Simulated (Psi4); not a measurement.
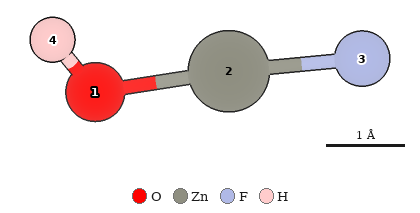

*The input geometry (ball-and-stick view, seen at a tilt; atoms are numbered from 1 in the order of the input). Sticks mark near contacts.*

Bond lengths as drawn: F–Zn 1.74 Å, H–O 0.96 Å and O–Zn 1.76 Å.

Run report: ZnHOF, single-point calculation

- system: ZnHOF
- method: BP86/cc-pVTZ, RKS (Psi4 1.11)

The geometry comes from this level: PBE0-D4/def2-TZVP.

**The input (calc.py)**
```python
import psi4

psi4.set_memory('1600 MB')
psi4.set_num_threads(1)
psi4.core.set_output_file('run.log', False)

m = psi4.geometry("""
O     -2.15882312     0.54972133    -0.52156441
Zn     0.77252004    -0.55935893     0.58694893
F      3.55684251    -1.77199619     1.84116016
H     -2.06565963     1.66768330    -1.94509510
units au
symmetry c1
""")

psi4.set_options({
    'basis': 'cc-pVTZ',
    'puream': True,
    'scf_type': 'df',
    'dft_radial_points': 99,
    'dft_spherical_points': 590,
    'df_basis_scf': 'def2-universal-jfit',
})

e_tot, wfn = psi4.energy('bp86', molecule=m, return_wfn=True)
print('E =', round(e_tot, 9))
```

Hardware: 1 thread of Intel Xeon (Granite Rapids), 128 GiB of memory available, shared host.

Run as:
```bash
python calc.py
```

**Output**
```
=> Loading Basis Set <=

    Name: CC-PVTZ
    Role: ORBITAL
    Keyword: BASIS

         ---------------------------------------------------------
                                   SCF
                              RKS Reference
                        1 Threads,   1525 MiB Core
         ---------------------------------------------------------

  ==> Geometry <==

    Molecular point group: c1
    Full point group: C1

    Geometry (in Bohr), charge = 0, multiplicity = 1:

       Center              X                  Y                   Z               Mass
    ------------   -----------------  -----------------  -----------------  -----------------
         O           -2.962872227924     1.139642152111    -1.143993845443    15.994914619570
         ZN          -0.031529067924     0.030561892111    -0.035480505443    63.929142010000
         F            2.752793402076    -1.182075367889     1.218730724557    18.998403162730
         H           -2.869708737924     2.257604122111    -2.567524535443     1.007825032230

  Running in c1 symmetry.

  Rotational constants: A =     23.74460  B =      0.15103  C =      0.15007 [cm^-1]
  Rotational constants: A = 711845.34740  B =   4527.68969  C =   4499.07335 [MHz]
  Nuclear repulsion =  177.670501132523498

  Charge       = 0
  Multiplicity = 1
  Electrons    = 48
  Nalpha       = 24
  Nbeta        = 24

  ==> Algorithm <==

  SCF Algorithm Type is DF.
  DIIS enabled.
  MOM disabled.
  Fractional occupation disabled.
  Guess Type is SAD.
  Energy threshold   = 1.00e-06
  Density threshold  = 1.00e-06
  Integral threshold = 1.00e-12

  ==> Primary Basis <==

  Basis Set: CC-PVTZ
    Blend: CC-PVTZ
    Number of shells: 46
    Number of basis functions: 142
    Number of Cartesian functions: 169
    Spherical Harmonics?: true
    Max angular momentum: 4

  ==> DFT Potential <==

   => LibXC <=

    Version 7.1.2

   => Composite Functional: BP86 <=

    BP86 GGA Exchange-Correlation Functional

    Deriv               =              1
    GGA                 =           TRUE
    Meta                =          FALSE

    Exchange Hybrid     =          FALSE
    MP2 Hybrid          =          FALSE

   => Exchange Functionals <=

    1.0000     XC_GGA_X_B88

   => Correlation Functionals <=

    1.0000     XC_GGA_C_P86

   => LibXC Density Thresholds  <==

    XC_GGA_C_P86:  1.00E-15
    XC_GGA_X_B88:  1.00E-15

   => Molecular Quadrature <=

    Radial Scheme          =       TREUTLER
    Pruning Scheme         =           NONE
    Nuclear Scheme         =       TREUTLER

    Blocking Scheme        =         OCTREE
    BS radius alpha        =              1
    Pruning alpha          =              1
    Radial Points          =             99
    Spherical Points       =            590
    Total Points           =         225483
    Total Blocks           =           1680
    Max Points             =            256
    Max Functions          =            142
    Weights Tolerance      =       1.00E-15

   => Loading Basis Set <=

    Name: DEF2-UNIVERSAL-JFIT
    Role: JKFIT
    Keyword: DF_BASIS_SCF

  ==> Integral Setup <==

  DFHelper Memory: AOs need 0.033 GiB; user supplied 0.466 GiB.
  SCF_SUBTYPE=INCORE selected. In-core MEM_DF algorithm will be used.
  Using in-core AOs.

  ==> MemDFJK: Density-Fitted J/K Matrices <==

    J tasked:                   Yes
    K tasked:                    No
    wK tasked:                   No
    Memory [MiB]:               477
    Algorithm:                 Core
    Schwarz Cutoff:           1E-12
    Mask sparsity (%):       3.7889
    Fitting Condition:        1E-10

   => Auxiliary Basis Set <=

  Basis Set: DEF2-UNIVERSAL-JFIT
    Blend: DEF2-UNIVERSAL-JFIT
    Number of shells: 58
    Number of basis functions: 198
    Number of Cartesian functions: 252
    Spherical Harmonics?: true
    Max angular momentum: 4

  Cached 100.0% of DFT collocation blocks in 0.652 [GiB].

  Minimum eigenvalue in the overlap matrix is 4.5581928347E-04.
  Reciprocal condition number of the overlap matrix is 8.9038118452E-05.
    Using symmetric orthogonalization.

  ==> Pre-Iterations <==

  SCF Guess: Superposition of Atomic Densities via on-the-fly atomic UHF (no occupation information).

   -------------------------
    Irrep   Nso     Nmo
   -------------------------
     A        142     142
   -------------------------
    Total     142     142
   -------------------------

  ==> Iterations <==

                           Total Energy        Delta E     RMS |[F,P]|

   @DF-RKS iter SAD: -1952.60460353896451   -1.95260e+03   0.00000e+00
   @DF-RKS iter   1: -1952.64817483859542   -4.35713e-02   3.24229e-02 DIIS/ADIIS
   @DF-RKS iter   2: -1905.94412395654308    4.67041e+01   7.07446e-02 DIIS/ADIIS
   @DF-RKS iter   3: -1954.24844260515829   -4.83043e+01   1.57738e-02 DIIS/ADIIS
   @DF-RKS iter   4: -1954.58846736554437   -3.40025e-01   1.14892e-02 DIIS/ADIIS
   @DF-RKS iter   5: -1955.45288027606989   -8.64413e-01   2.29814e-03 DIIS/ADIIS
   @DF-RKS iter   6: -1955.45379575946754   -9.15483e-04   2.35773e-03 DIIS/ADIIS
   @DF-RKS iter   7: -1955.48674208477314   -3.29463e-02   5.20804e-04 DIIS/ADIIS
   @DF-RKS iter   8: -1955.48869176083326   -1.94968e-03   1.10551e-04 DIIS/ADIIS
   @DF-RKS iter   9: -1955.48876548848966   -7.37277e-05   1.93954e-05 DIIS
   @DF-RKS iter  10: -1955.48876704907707   -1.56059e-06   4.47720e-06 DIIS
   @DF-RKS iter  11: -1955.48876715506276   -1.05986e-07   8.83533e-07 DIIS
  Energy and wave function converged.

  ==> Post-Iterations <==

   Electrons on quadrature grid:
      Ntotal   =   47.9999998842 ; deviation = -1.158e-07

    Orbital Energies [Eh]
    ---------------------

    Doubly Occupied:

       1A   -345.832320     2A    -41.688445     3A    -36.754878
       4A    -36.754271     5A    -36.748129     6A    -24.228696
       7A    -18.771198     8A     -4.658007     9A     -3.093374
      10A     -3.091977    11A     -3.086871    12A     -1.016557
      13A     -0.892633    14A     -0.497185    15A     -0.463832
      16A     -0.460058    17A     -0.454285    18A     -0.454274
      19A     -0.402035    20A     -0.347975    21A     -0.313264
      22A     -0.313130    23A     -0.294152    24A     -0.260551

    Virtual:

      25A     -0.085767    26A     -0.019455    27A     -0.012517
      28A      0.031649    29A      0.081542    30A      0.110564
      31A      0.143607    32A      0.150207    33A      0.305976
      34A      0.377825    35A      0.459267    36A      0.462062
      37A      0.477398    38A      0.523383    39A      0.525246
      40A      0.615485    41A      0.620405    42A      0.629600
      43A      0.748277    44A      0.756734    45A      0.790785
      46A      0.815887    47A      0.825456    48A      0.841412
      49A      0.844464    50A      0.916442    51A      1.035922
      52A      1.167992    53A      1.295043    54A      1.538608
      55A      1.623853    56A      1.690417    57A      1.707078
      58A      1.889067    59A      1.917681    60A      1.920120
      61A      2.026495    62A      2.090520    63A      2.095252
      64A      2.301898    65A      2.439837    66A      2.463364
      67A      2.499814    68A      2.553892    69A      2.609953
      70A      2.893067    71A      3.153543    72A      3.214079
      73A      3.298245    74A      3.480928    75A      3.609617
      76A      3.633358    77A      3.695354    78A      3.824632
      79A      3.841414    80A      3.843370    81A      3.843973
      82A      3.862815    83A      3.909806    84A      3.945666
      85A      4.026055    86A      4.073878    87A      4.120208
      88A      4.192703    89A      4.212831    90A      4.375663
      91A      4.484623    92A      4.487132    93A      4.616930
      94A      4.761571    95A      4.937623    96A      5.062071
      97A      5.137682    98A      5.307662    99A      5.424942
     100A      6.224209   101A      6.277141   102A      6.299688
     103A      6.385037   104A      6.530545   105A      6.551234
     106A      6.763180   107A      6.763298   108A      6.774309
     109A      6.774745   110A      6.779087   111A      6.779087
     112A      6.826078   113A      6.870382   114A      7.067420
     115A      8.136482   116A      8.136875   117A      8.245657
     118A      8.251360   119A      8.465650   120A      9.764358
     121A      9.775405   122A      9.915375   123A      9.963485
     124A     10.496267   125A     10.672404   126A     10.922942
     127A     15.058449   128A     15.058498   129A     15.065951
     130A     15.066549   131A     15.110409   132A     15.120037
     133A     15.330729   134A     15.794170   135A     15.794170
     136A     15.797949   137A     15.797956   138A     15.799840
     139A     15.799843   140A     15.803776   141A     15.804055
     142A     15.823269

    Final Occupation by Irrep:
              A
    DOCC [    24 ]
    NA   [    24 ]
    NB   [    24 ]

  @DF-RKS Final Energy: -1955.48876715506276

   => Energetics <=

    Nuclear Repulsion Energy =            177.6705011325234977
    One-Electron Energy =               -3080.5443789017967902
    Two-Electron Energy =                1038.2386224890221911
    DFT Exchange-Correlation Energy =     -90.8535118748117156
    Empirical Dispersion Energy =           0.0000000000000000
    VV10 Nonlocal Energy =                  0.0000000000000000
    Total Energy =                      -1955.4887671550627601

Computation Completed

Properties will be evaluated at   0.000000,   0.000000,   0.000000 [a0]

Properties computed using the SCF density matrix

 Multipole Moments:

 ------------------------------------------------------------------------------------
     Multipole            Electronic (a.u.)      Nuclear  (a.u.)        Total (a.u.)
 ------------------------------------------------------------------------------------

 L = 1.  Multiply by 2.5417464519 to convert [e a0] to [Debye]
 Dipole X            :          2.5250027           -2.7434180           -0.2184152
 Dipole Y            :         -1.1904137            1.6529198            0.4625061
 Dipole Z            :          1.2522279           -1.8153139           -0.5630861
 Magnitude           :                                                    0.7607122

 ------------------------------------------------------------------------------------

	total time  =         14 seconds =       0.23 minutes
```

**Standard output**
```
E = -1955.488767155
```

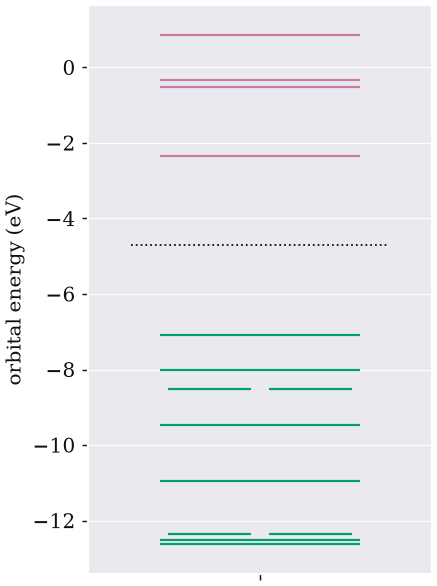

*Orbital energies near the frontier; the dotted line parts filled from empty levels, and levels within 0.02 eV of each other stand side by side.*

Highest filled −7.09 eV, lowest empty −2.33 eV, 4.76 eV apart.

**Results in brief**

| quantity | value |
| --- | --- |
| outcome | converged |
| total energy | −1955.488767 hartree |
| basis functions | 142 |
| HOMO | −7.09 eV |
| LUMO | −2.33 eV |
| dipole moment | 1.93 D |
| wall time | 15 s |
| peak memory | 1.4 GiB |
